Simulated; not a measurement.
# SrEr: a trial structure relaxed

The task: take a trial cell of SrEr to zero force and stress.

Program: an electronic-structure code. Level of theory: DFT PBE, scalar-relativistic, plane waves, PAW; 4f electrons in the core of a trivalent norm-conserving potential. These are calculated values, not measurements.

2 further runs of the same task are left out: 1 that didn't finish, 1 set aside as unsound or not needed. Runs told in other sessions of the task aren't counted.

## Step 1: The system as given

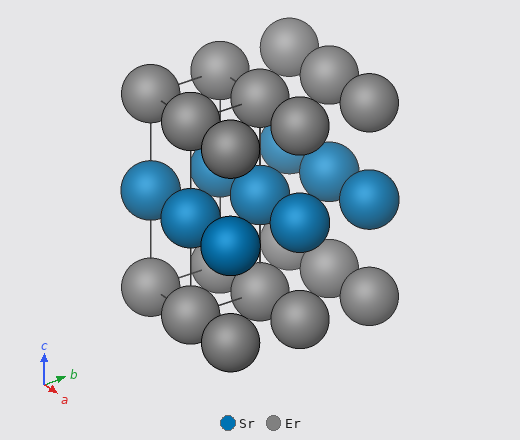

Start, viewed slightly off an axis; strontium blue, erbium grey. 2×2×1 cells are drawn. Atoms on the faces are drawn again on the opposite ones.

As a file:

```xyz
2
Lattice="3.4194 0.0000 0.0000 -1.7097 2.9613 0.0000 0.0000 0.0000 6.2120" Properties=species:S:1:pos:R:3 pbc="T T T"
Sr    0.0000    0.0000    3.1060
Er    0.0000    0.0000    0.0000
```

The cell is invented: random cell by space group and Wyckoff sites (P6/mmm, No. 191). Lengths come from tabulated atomic sizes and are only a guess.

## Step 2: The guess as it stands, on a coarse mesh

Input file input.yaml:

```yaml
crystal:
  lattice:
    - [3.41936643, 0.0, 0.0]
    - [-1.70968322, 2.9612582, 0.0]
    - [0.0, 0.0, 6.21200281]
  atoms:
    - { symbol: Sr, position: [0.0, 0.0, 0.5] }
    - { symbol: Er, position: [0.0, 0.0, 0.0] }
basis:
  ecutwfc: 770
kpoints:
  mp_grid: { grid: [6, 6, 4] }
hamiltonian:
  xc: pbe
  pseudopotentials:
    kind: paw
    paw: { Er: "pseudopotentials/pbe/nc/lanthanide_3plus/Er.nc.paw" }
scf:
  occupations: { method: gaussian, width: 0.1 }
  lower_state_search: "off"
output:
  forces: true
  stress: true
  eigenvalues: true
```

Launch:

```bash
dft run input.yaml --threads 1 --pin off --max-ram 2560MiB --backend cpu --events-out ev --progress --plain --runs-dir out
```

The program printed, cut to the lines that bear on the results:

```text
[...]
SCF converged after 8 iterations
Free energy (F): -4771.185094 eV
[...]
E sigma→0 (E₀):  -4771.169764 eV
Entropy (-TS):   -0.030659 eV (-15.329 meV/atom)
Fermi energy:    10.013327 eV
[...]
--- Forces (eV/Å), atoms counted from 1 ---
  atom   1  Sr     0.00000000     0.00000000     0.00000000
  atom   2  Er     0.00000000     0.00000000     0.00000000
[...]
--- Stress (GPa, compression-positive) ---
        5.348051      -0.000000       0.000000
       -0.000000       5.348051       0.000000
        0.000000       0.000000       9.543989
  P = ⅓ Tr σ = 6.7467 GPa (67.467 kbar)
--- Band table (eV; the first three rows and the last of 21) ---
  k-point 0: bands = ["-41.1748", "-26.0952", "-15.2523", "-14.6507", "-14.6507", "-8.1704", "-7.5899", "-7.5899", "5.1082", "8.4885", "9.8094", "10.4597", "12.1106", "12.1106", "13.4214"]
[...]
```

Run time: 3.6 s. Hardware: 1 thread of Arm Neoverse V1, shared host; peak memory 0.33 GiB.

Read-out: pressure 6.7 GPa, largest force 0.00 eV/Å, gap on this mesh none (metal). A guess like this is first relaxed loosely on the coarse mesh.

## Step 3: Coarse relaxation

Edit input.yaml of step 2 so:

```diff
@@ -24 +24,6 @@
   eigenvalues: true
+relax:
+  adjacent_minimum: "off"
+  f_tol: 0.04
+  max_steps: 70
+  cell: { stress_tol: 0.4 }
```

Launch:

```bash
dft run input.yaml --threads 1 --pin off --max-ram 2560MiB --backend cpu --events-out ev --progress --plain --runs-dir out
```

The program printed:

```text
Warning: RAYON_NUM_THREADS=1 ignored (pool sized by the plan → 1); use --threads N
Er: read from a norm-conserving record beside PAW files; such a site has no one-centre terms, and under a hybrid no exact exchange with its core (scaled_semilocal), whatever hamiltonian.pseudopotentials.frozen_core_exchange says
Engine: dft, aarch64-unknown-linux-gnu
Pseudopotentials: kind: paw
Pseudopotential: Sr, paw, valence charge 10, recommended cutoff 420 eV (normal), Sr.paw
Pseudopotential: Er, nc, valence charge 11, recommended cutoff 761.918815 eV (normal), <dir>
Functional definition: PBE
  parameter kappa = 0.804
  parameter beta = 0.06672455060314922
  exchange = pbe_x(kappa = kappa, mu = beta*pi^2/3)
  correlation = pbe_c(beta = beta)
Crystal: 2 atoms, lattice volume = 62.900 Å³
Basis set: ecut = 770 eV, 3035 PW (Γ), exchange–correlation on 64×64×120 points (8 copies of the dense FFT grid, shifted against one another)
Bands: 15, of which v1, the nominal top of the filled ones, is band 11 counted from 1 (10 counted from 0)
Symmetry: 24 space group operations
Space group: P6/mmm (ITA 191), of the structure as read, at distance tolerance 4.0e-5 Å
k-points: 21 of 144
Non-local potential: Sr, projectors of the file, l = 0: 3, l = 1: 2, l = 2: 2
Non-local potential: Er, projectors of the file, l = 0: 2, l = 1: 2, l = 2: 2, l = 3: 1
PAW form: soft (Blöchl's): semilocal exchange-correlation on the pseudo side does not see the compensation charge
PAW one-centre angular grid: Sr, 110 points (default); XC on 64 Gauss nodes
Initial density: superposition of atomic densities (chi_scale 0.1, normalization cell, long waves kept (reshape's long-wave potential 0.00 eV rms))
Initial wavefunctions: pseudopotential atomic-orbital guess
Functional: x = pbe(κ = 0.804, μ = 0.2195149727645171), c = pbe(β = 0.06672455060314922)
SCF iter   1: F=—  HF=-4771.481404 eV  |F-HF|=—  |Δ(HF+E_count)|=         —  Δρ=2.55e-2  dr2=2.36e0  ethr=3.10e-3  ⟨swp⟩=6.6  Hψ=2048  notcnv=0
preconditioner: auto → Kerker (q_TF=auto, 2.272 Å⁻¹)  [metal: Δε(μ)=0.030 eV  Ē_g=3.119 eV  σ=0.100 eV  W_gap=0.17  n_scr=10 (ndim 8)  ℏωp=10.5 eV  f_vac=0.000  D(μ)=6.16/eV (n_scr^D=80)]
SCF iter   2: F=—  HF=-4771.220948 eV  |F-HF|=—  |Δ(HF+E_count)|=   2.60e-1  Δρ=1.16e-2  dr2=1.92e-1  ethr=3.10e-3  ⟨swp⟩=2.6  Hψ=559  notcnv=0  defer=3
SCF iter   3: F=—  HF=-4771.190137 eV  |F-HF|=—  |Δ(HF+E_count)|=   3.08e-2  Δρ=5.60e-3  dr2=3.26e-2  ethr=9.12e-4  ⟨swp⟩=3.0  Hψ=462  notcnv=0  defer=3
SCF iter   4: F=—  HF=-4771.185599 eV  |F-HF|=—  |Δ(HF+E_count)|=   4.54e-3  Δρ=1.27e-3  dr2=4.09e-3  ethr=1.55e-4  ⟨swp⟩=2.3  Hψ=525  notcnv=0  defer=3
SCF iter   5: F=—  HF=-4771.185109 eV  |F-HF|=—  |Δ(HF+E_count)|=   4.90e-4  Δρ=2.75e-4  dr2=5.99e-5  ethr=1.95e-5  ⟨swp⟩=1.8  Hψ=344  notcnv=0  defer=3
SCF iter   6: F=—  HF=-4771.185096 eV  |F-HF|=—  |Δ(HF+E_count)|=   1.31e-5  Δρ=8.82e-5  dr2=1.90e-5  ethr=2.85e-7  ⟨swp⟩=2.0  Hψ=551  notcnv=0  defer=4
SCF iter   7: F=—  HF=-4771.185094 eV  |F-HF|=—  |Δ(HF+E_count)|=   2.30e-6  Δρ=2.64e-5  dr2=1.17e-6  ethr=9.07e-8  ⟨swp⟩=1.6  Hψ=328  notcnv=0  defer=4
SCF iter   8: F=-4771.185094 eV  HF=-4771.185094 eV  |F-HF|=9.41e-9  |Δ(HF+E_count)|=   1.59e-7  Δρ=4.29e-6  dr2=1.57e-8  ethr=4.76e-10  ⟨swp⟩=6.8  Hψ=1846  notcnv=0
SCF 1 converged in 8 iterations: F = -4771.185094 eV  dr2 = 1.57e-8
relax step   1: F+E_penalty+E_count = -4771.18509356 eV  Δ(F+E_penalty+E_count) = +0.000e0 eV  max|allowed force component| = 9.244e-33 eV/Å  Δτ_max = 0.0000 Å  P = +6.747 GPa  Ω = 62.900 Å³  (8 SCF iters, dr2 threshold 1.00e-7 eV, accepted)
Crystal: 2 atoms, lattice volume = 69.557 Å³
Basis set: ecut = 770 eV, 3335 PW (Γ), exchange–correlation on 64×64×120 points (8 copies of the dense FFT grid, shifted against one another)
Initial density: handed on by an earlier stage of this run
Initial wavefunctions: those handed on with the density
iter 1 solved again at ethr=3.62e-5 eV; its pass at ethr=3.10e-3 eV (dr2=7.60e-3 eV) is discarded
SCF iter   1: F=—  HF=-4771.402698 eV  |F-HF|=—  |Δ(HF+E_count)|=         —  Δρ=2.93e-3  dr2=8.19e-3  ethr=3.62e-5  ⟨swp⟩=1.8  Hψ=2420  notcnv=0
preconditioner: auto → Kerker (q_TF=auto, 2.235 Å⁻¹)  [metal: Δε(μ)=0.006 eV  Ē_g=2.848 eV  σ=0.100 eV  W_gap=0.03  n_scr=10 (ndim 8)  ℏωp=10.0 eV  f_vac=0.000  D(μ)=6.11/eV (n_scr^D=68)]
SCF iter   2: F=—  HF=-4771.401140 eV  |F-HF|=—  |Δ(HF+E_count)|=   1.56e-3  Δρ=1.65e-3  dr2=2.93e-3  ethr=3.62e-5  ⟨swp⟩=1.0  Hψ=315  notcnv=0
SCF iter   3: F=—  HF=-4771.400326 eV  |F-HF|=—  |Δ(HF+E_count)|=   8.14e-4  Δρ=2.81e-4  dr2=7.27e-5  ethr=1.39e-5  ⟨swp⟩=2.3  Hψ=477  notcnv=0
SCF iter   4: F=—  HF=-4771.400320 eV  |F-HF|=—  |Δ(HF+E_count)|=   5.25e-6  Δρ=5.78e-5  dr2=4.61e-6  ethr=3.46e-7  ⟨swp⟩=2.0  Hψ=427  notcnv=0
SCF iter   5: F=—  HF=-4771.400321 eV  |F-HF|=—  |Δ(HF+E_count)|=   1.69e-8  Δρ=1.83e-5  dr2=2.73e-7  ethr=2.20e-8  ⟨swp⟩=2.0  Hψ=396  notcnv=0
SCF iter   6: F=-4771.400321 eV  HF=-4771.400321 eV  |F-HF|=4.64e-9  |Δ(HF+E_count)|=   4.58e-8  Δρ=2.89e-6  dr2=1.23e-8  ethr=9.52e-10  ⟨swp⟩=6.9  Hψ=1578  notcnv=0
SCF 2 converged in 6 iterations: F = -4771.400321 eV  dr2 = 1.23e-8
relax step   2: F+E_penalty+E_count = -4771.40032055 eV  Δ(F+E_penalty+E_count) = -2.152e-1 eV  max|allowed force component| = 2.054e-33 eV/Å  Δτ_max = 0.0000 Å  P = +3.104 GPa  Ω = 69.557 Å³  energy of the carried Pulay correction = -1.221e-4 eV  (6 SCF iters, dr2 threshold 2.00e-7 eV, accepted)
Crystal: 2 atoms, lattice volume = 76.489 Å³
Basis set: ecut = 770 eV, 3745 PW (Γ), exchange–correlation on 64×64×120 points (8 copies of the dense FFT grid, shifted against one another)
iter 1 solved again at ethr=1.35e-5 eV; its pass at ethr=3.10e-3 eV (dr2=2.84e-3 eV) is discarded
SCF iter   1: F=—  HF=-4771.479628 eV  |F-HF|=—  |Δ(HF+E_count)|=         —  Δρ=2.00e-3  dr2=3.47e-3  ethr=1.35e-5  ⟨swp⟩=2.3  Hψ=2457  notcnv=0
preconditioner: auto → Kerker (q_TF=auto, 2.200 Å⁻¹)  [metal: Δε(μ)=0.029 eV  Ē_g=2.705 eV  σ=0.100 eV  W_gap=0.16  n_scr=10 (ndim 8)  ℏωp=9.5 eV  f_vac=0.000  D(μ)=6.30/eV (n_scr^D=68)]
SCF iter   2: F=—  HF=-4771.479370 eV  |F-HF|=—  |Δ(HF+E_count)|=   2.58e-4  Δρ=1.13e-3  dr2=1.16e-3  ethr=1.35e-5  ⟨swp⟩=1.0  Hψ=320  notcnv=0
SCF iter   3: F=—  HF=-4771.479322 eV  |F-HF|=—  |Δ(HF+E_count)|=   4.80e-5  Δρ=2.19e-4  dr2=6.25e-5  ethr=5.51e-6  ⟨swp⟩=2.3  Hψ=447  notcnv=0
SCF iter   4: F=—  HF=-4771.479321 eV  |F-HF|=—  |Δ(HF+E_count)|=   6.16e-7  Δρ=5.70e-5  dr2=4.16e-6  ethr=2.98e-7  ⟨swp⟩=2.0  Hψ=375  notcnv=0
SCF iter   5: F=-4771.479321 eV  HF=-4771.479321 eV  |F-HF|=2.92e-8  |Δ(HF+E_count)|=   2.70e-7  Δρ=1.22e-5  dr2=1.73e-7  ethr=9.52e-10  ⟨swp⟩=6.2  Hψ=1927  notcnv=0
SCF 3 converged in 5 iterations: F = -4771.479321 eV  dr2 = 1.73e-7
relax step   3: F+E_penalty+E_count = -4771.47932077 eV  Δ(F+E_penalty+E_count) = -7.900e-2 eV  max|allowed force component| = 3.184e-32 eV/Å  Δτ_max = 0.0000 Å  P = +0.633 GPa  Ω = 76.489 Å³  energy of the carried Pulay correction = -2.369e-4 eV  (5 SCF iters, dr2 threshold 2.00e-7 eV, accepted)
Crystal: 2 atoms, lattice volume = 78.532 Å³
Basis set: ecut = 770 eV, 3829 PW (Γ), exchange–correlation on 64×64×120 points (8 copies of the dense FFT grid, shifted against one another)
iter 1 solved again at ethr=8.70e-6 eV; its pass at ethr=3.10e-3 eV (dr2=1.83e-3 eV) is discarded
SCF iter   1: F=—  HF=-4771.486967 eV  |F-HF|=—  |Δ(HF+E_count)|=         —  Δρ=1.08e-3  dr2=1.76e-3  ethr=8.70e-6  ⟨swp⟩=2.1  Hψ=2337  notcnv=0
preconditioner: auto → Kerker (q_TF=auto, 2.190 Å⁻¹)  [metal: Δε(μ)=0.004 eV  Ē_g=2.728 eV  σ=0.100 eV  W_gap=0.02  n_scr=10 (ndim 8)  ℏωp=9.4 eV  f_vac=0.000  D(μ)=6.40/eV (n_scr^D=68)]
SCF iter   2: F=—  HF=-4771.486766 eV  |F-HF|=—  |Δ(HF+E_count)|=   2.01e-4  Δρ=6.87e-4  dr2=7.75e-4  ethr=8.37e-6  ⟨swp⟩=1.0  Hψ=315  notcnv=0
SCF iter   3: F=—  HF=-4771.486617 eV  |F-HF|=—  |Δ(HF+E_count)|=   1.50e-4  Δρ=1.14e-4  dr2=1.16e-5  ethr=3.69e-6  ⟨swp⟩=1.9  Hψ=359  notcnv=0
SCF iter   4: F=—  HF=-4771.486621 eV  |F-HF|=—  |Δ(HF+E_count)|=   3.81e-6  Δρ=2.13e-5  dr2=5.33e-7  ethr=5.53e-8  ⟨swp⟩=2.4  Hψ=510  notcnv=0
SCF iter   5: F=-4771.486620 eV  HF=-4771.486620 eV  |F-HF|=4.93e-9  |Δ(HF+E_count)|=   1.09e-8  Δρ=5.24e-6  dr2=3.04e-8  ethr=9.52e-10  ⟨swp⟩=7.2  Hψ=1690  notcnv=0
SCF 4 converged in 5 iterations: F = -4771.486620 eV  dr2 = 3.04e-8
relax step   4: F+E_penalty+E_count = -4771.48662049 eV  Δ(F+E_penalty+E_count) = -7.300e-3 eV  max|allowed force component| = 5.752e-32 eV/Å  Δτ_max = 0.0000 Å  P = +0.143 GPa  Ω = 78.532 Å³  energy of the carried Pulay correction = -2.687e-4 eV  (5 SCF iters, dr2 threshold 2.00e-7 eV, accepted)
Crystal: 2 atoms, lattice volume = 79.178 Å³
Basis set: ecut = 770 eV, 3865 PW (Γ), exchange–correlation on 64×64×120 points (8 copies of the dense FFT grid, shifted against one another)
iter 1 solved again at ethr=1.09e-5 eV; its pass at ethr=3.10e-3 eV (dr2=2.28e-3 eV) is discarded
SCF iter   1: F=—  HF=-4771.488288 eV  |F-HF|=—  |Δ(HF+E_count)|=         —  Δρ=1.09e-3  dr2=2.34e-3  ethr=1.09e-5  ⟨swp⟩=2.3  Hψ=2251  notcnv=0
preconditioner: auto → Kerker (q_TF=auto, 2.187 Å⁻¹)  [metal: Δε(μ)=0.009 eV  Ē_g=2.696 eV  σ=0.100 eV  W_gap=0.05  n_scr=10 (ndim 8)  ℏωp=9.3 eV  f_vac=0.000  D(μ)=6.26/eV (n_scr^D=68)]
SCF iter   2: F=—  HF=-4771.487943 eV  |F-HF|=—  |Δ(HF+E_count)|=   3.45e-4  Δρ=6.67e-4  dr2=8.83e-4  ethr=1.09e-5  ⟨swp⟩=1.0  Hψ=315  notcnv=0
SCF iter   3: F=—  HF=-4771.487722 eV  |F-HF|=—  |Δ(HF+E_count)|=   2.21e-4  Δρ=1.02e-4  dr2=1.76e-5  ethr=4.20e-6  ⟨swp⟩=1.2  Hψ=334  notcnv=0
SCF iter   4: F=—  HF=-4771.487720 eV  |F-HF|=—  |Δ(HF+E_count)|=   2.94e-6  Δρ=3.49e-5  dr2=1.51e-6  ethr=8.40e-8  ⟨swp⟩=2.4  Hψ=502  notcnv=0
SCF iter   5: F=-4771.487719 eV  HF=-4771.487719 eV  |F-HF|=1.92e-8  |Δ(HF+E_count)|=   1.78e-7  Δρ=7.92e-6  dr2=8.28e-8  ethr=9.52e-10  ⟨swp⟩=7.9  Hψ=1715  notcnv=0
SCF 5 converged in 5 iterations: F = -4771.487719 eV  dr2 = 8.28e-8
relax step   5: F+E_penalty+E_count = -4771.48771935 eV  Δ(F+E_penalty+E_count) = -1.099e-3 eV  max|allowed force component| = 2.054e-32 eV/Å  Δτ_max = 0.0000 Å  P = +0.032 GPa  Ω = 79.178 Å³  energy of the carried Pulay correction = -2.787e-4 eV  (5 SCF iters, dr2 threshold 2.00e-7 eV, accepted)
Basis set: ecut = 770 eV, 3865 PW (Γ), exchange–correlation on 72×72×128 points (8 copies of the dense FFT grid, shifted against one another)
Initial wavefunctions: pseudopotential atomic-orbital guess (no wavefunctions were taken with the density)
iter 1 solved again at ethr=7.08e-6 eV; its pass at ethr=3.10e-3 eV (dr2=1.49e-3 eV) is discarded
SCF iter   1: F=—  HF=-4771.492731 eV  |F-HF|=—  |Δ(HF+E_count)|=         —  Δρ=3.71e-4  dr2=6.87e-6  ethr=7.08e-6  ⟨swp⟩=2.9  Hψ=2821  notcnv=0
eigensolver tolerance schedule: the retry pair's looser diagonalisation over-reported the residual by 215.25 of it (diagonalisation noise at 0.97 of the residual, at the tolerance the schedule requests for it); recorded, not acted on — ethr = c·dr2/N_el stays at c = 1.0e-1
preconditioner: auto → Kerker (q_TF=auto, 2.187 Å⁻¹)  [metal: Δε(μ)=0.042 eV  Ē_g=2.724 eV  σ=0.100 eV  W_gap=0.22  n_scr=10 (ndim 8)  ℏωp=9.3 eV  f_vac=0.000  D(μ)=6.31/eV (n_scr^D=68)]
SCF iter   2: F=—  HF=-4771.492748 eV  |F-HF|=—  |Δ(HF+E_count)|=   1.70e-5  Δρ=1.93e-4  dr2=1.86e-6  ethr=3.27e-8  ⟨swp⟩=2.1  Hψ=525  notcnv=0
SCF iter   3: F=—  HF=-4771.492760 eV  |F-HF|=—  |Δ(HF+E_count)|=   1.18e-5  Δρ=5.61e-6  dr2=2.31e-8  ethr=8.86e-9  ⟨swp⟩=2.0  Hψ=522  notcnv=0
SCF iter   4: F=—  HF=-4771.492760 eV  |F-HF|=—  |Δ(HF+E_count)|=   1.30e-9  Δρ=2.45e-6  dr2=5.04e-9  ethr=1.10e-10  ⟨swp⟩=1.8  Hψ=360  notcnv=0
SCF iter   5: F=-4771.492760 eV  HF=-4771.492760 eV  |F-HF|=2.09e-11  |Δ(HF+E_count)|=  4.89e-10  Δρ=5.38e-7  dr2=1.43e-10  ethr=6.10e-12  ⟨swp⟩=6.9  Hψ=1772  notcnv=0
SCF 6 converged in 5 iterations: F = -4771.492760 eV  dr2 = 1.43e-10
relax step   6: F+E_penalty+E_count = -4771.49275962 eV  Δ(F+E_penalty+E_count) = -5.040e-3 eV  max|allowed force component| = 5.136e-33 eV/Å  Δτ_max = 0.0000 Å  P = +0.159 GPa  Ω = 79.178 Å³  stress off target by 1.73e-1 GPa  SCF on the basis re-selected at this cell (its energy is not comparable with the rows above)  (5 SCF iters)
basis re-selected at this cell: Δ(F+E_penalty+E_count) = -5.040e-3 eV, ΔP = +0.127 GPa vs the last step (what re-selecting the basis moved, of the pressure what is left beyond the Pulay correction that the steps carried, after the strain that the cell walked since its last selection, with what the two solves' SCF thresholds leave and, on support functions, any second-order correction that the steps lacked; it is no measure of the basis error at this ecutwfc). The dense FFT grid was sized anew with the basis: this SCF ran on 36×36×64 points, the steps before it on 32×32×60, so part of this shift can come from that change (see relax.cell in the input reference). This SCF's stress stands 1.73e-1 GPa from its target on what of the cell is left free (relax.cell.stress_tol is 4.00e-1 GPa) and its largest allowed force component is 5.14e-33 eV/Å (relax.f_tol is 4.00e-2 eV/Å): within both
SCF converged after 5 iterations
Free energy (F): -4771.492760 eV
Harris-Foulkes:  -4771.492760 eV  (|F-HF|=2.09e-11)
Internal energy: -4771.461218 eV  (E = F + TS)
E sigma→0 (E₀):  -4771.476989 eV
Entropy (-TS):   -0.031542 eV (-15.771 meV/atom)
Fermi energy:    7.577715 eV
--- Per-component energies (eV) ---
  E_band       = -285.715480
  E_kinetic    = 544.051540
  E_local      = -1381.308156  (includes V_loc(G=0)·N_el)
  E_nonlocal   = 196.807878
  E_hartree    = 380.654473
  E_xc         = -484.109847
  E_vxc        = -365.988882  (∫ρ·V_xc dr)
  E_paw        = -2694.719889  (= ΣΔE_a)
  E_vpaw       = -40.586617  (= ΣTr[D̂ρ^β])
  E_aug_tail   = -0.000000  (compensation charges beyond the density's cutoff)
  E_ewald      = -1332.837217
  E_smearing   = -0.031542  (= −TS)
  E_closure    = -0.000000  (closes the sum)
  Σ components = -4771.492760   (vs F -4771.492760, Δ=0.00e0)
--- Forces (eV/Å), atoms counted from 1 ---
  atom   1  Sr     0.00000000    -0.00000000     0.00000000
  atom   2  Er     0.00000000     0.00000000     0.00000000
  max |Σ_I F_I| component: 6.16e-33 eV/Å
--- Stress (GPa, compression-positive) ---
        0.172539      -0.000000       0.000000
       -0.000000       0.172539       0.000000
        0.000000       0.000000       0.130989
  P = ⅓ Tr σ = 0.1587 GPa (1.587 kbar)
--- Band table (eV; the first three rows and the last of 21) ---
  k-point 0: bands = ["-44.1336", "-28.6830", "-18.0403", "-17.6807", "-17.6807", "-10.7102", "-10.3898", "-10.3898", "3.0223", "5.7185", "7.3740", "7.6359", "9.4910", "9.4910", "10.6355"]
  k-point 1: bands = ["-44.1336", "-28.6831", "-18.0380", "-17.6807", "-17.6807", "-10.7199", "-10.3899", "-10.3899", "3.2533", "5.1462", "7.6932", "7.9192", "9.5183", "9.5183", "10.5898"]
  k-point 2: bands = ["-44.1336", "-28.6832", "-18.0357", "-17.6807", "-17.6807", "-10.7296", "-10.3900", "-10.3900", "3.6273", "4.5478", "7.8915", "8.2179", "9.5477", "9.5477", "10.5422"]
  k-point 20: bands = ["-44.1144", "-28.5966", "-17.9885", "-17.8956", "-17.8956", "-10.8789", "-10.8789", "-10.5982", "7.4507", "7.4507", "7.6958", "7.6958", "8.9445", "9.9005", "9.9201"]
--- Relaxed structure (5 steps of the walk, 5 accepted, 1 SCFs on fresh bases) ---
  F+E_penalty+E_count = -4771.49275962 eV   max|allowed force component| = 5.136e-33 eV/Å   (the final SCF, on the basis selected at the relaxed cell)
  cell:  # Å, volume = 79.1781 Å³
    - [3.6267560738130302, 3.061837137508026e-9, 0.0]
    - [-1.8133780395581438, 3.1408628917206762, 0.0]
    - [0.0, 0.0, 6.950846333402926]
  atoms:
    - { symbol: Sr, position: [-9.91891560570283e-37, 2.7098981499027482e-36, 0.5] }
    - { symbol: Er, position: [9.91891560570283e-37, -2.7098981499027482e-36, 0.0] }
```

It took 22 s on 1 thread of Arm Neoverse V1, shared host; peak memory 0.38 GiB.

The steps of the relaxation:

| step | energy from step 1 (eV/cell) | largest force component (eV/Å) | pressure (GPa) | volume (Å³) |
| --- | --- | --- | --- | --- |
| 1 | 0.0000 | 0.0000 | 6.75 | 62.90 |
| 2 | -0.2152 | 0.0000 | 3.10 | 69.56 |
| 3 | -0.2942 | 0.0000 | 0.63 | 76.49 |
| 4 | -0.3015 | 0.0000 | 0.14 | 78.53 |
| 5 | -0.3026 | 0.0000 | 0.03 | 79.18 |
| 6 | -0.3077 | 0.0000 | 0.16 | 79.18 |

Step 1 is the start. Step 6 repeats the geometry before it on a plane-wave basis chosen anew for that cell, so its energy need not be comparable with the rows above.

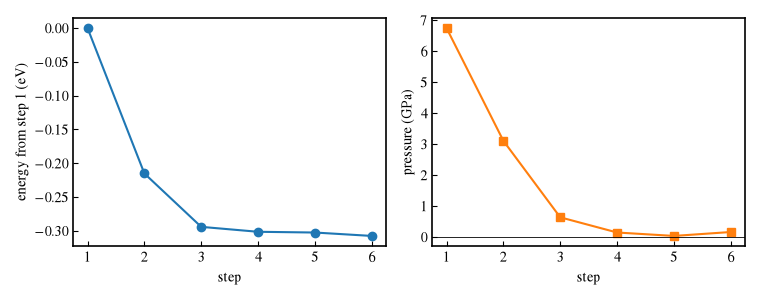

Energy and pressure along the relaxation.

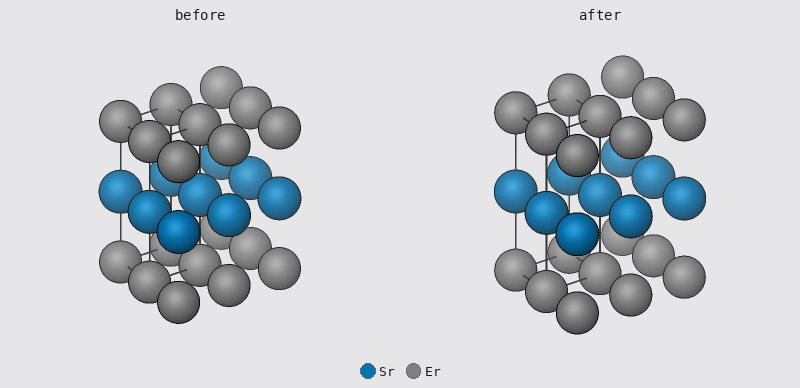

Before and after, at one scale.

|  | before | after | change |
| --- | --- | --- | --- |
| a (Å) | 3.419 | 3.627 | +6.1 % |
| b (Å) | 3.419 | 3.627 | +6.1 % |
| c (Å) | 6.212 | 6.951 | +11.9 % |
| volume (Å³/atom) | 31.45 | 39.59 | +25.9 % |
| shortest distance (Å) | 3.106 | 3.475 | +11.9 % |
| space group (0.01 Å) | P6/mmm | P6/mmm | same |

The run keeps the 24 symmetry operations of the start, so it could not have lowered the symmetry.

(Part 1 of 2 ends here.)
